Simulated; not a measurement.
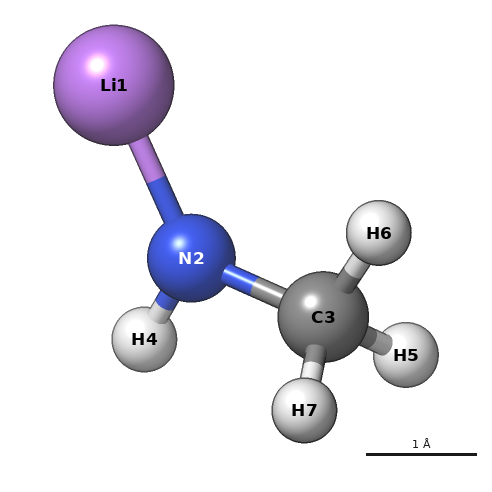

The atoms are numbered. The geometry was computed by an optimisation with PBE0-D4/def2-TZVP. No frequency run is at hand to confirm it as a minimum.

**How are the neighbours of atom 2 arranged?**

N2 has 3 neighbours (Li1 at 1.73, C3 at 1.44, H4 at 1.01 Å); the arrangement is trigonal planar.

**Describe the coordination of atom 3.**

C3 has 4 neighbours (N2 at 1.44, H5 at 1.10, H6 at 1.10, H7 at 1.10 Å); the arrangement is tetrahedral.

Time and hardware: the PBE0-D4/def2-TZVP relaxation behind this (7 atoms in its input) needed 7.5 s of wall time on 2 threads of AMD EPYC 7B13. The host was shared, and the program was a development build.
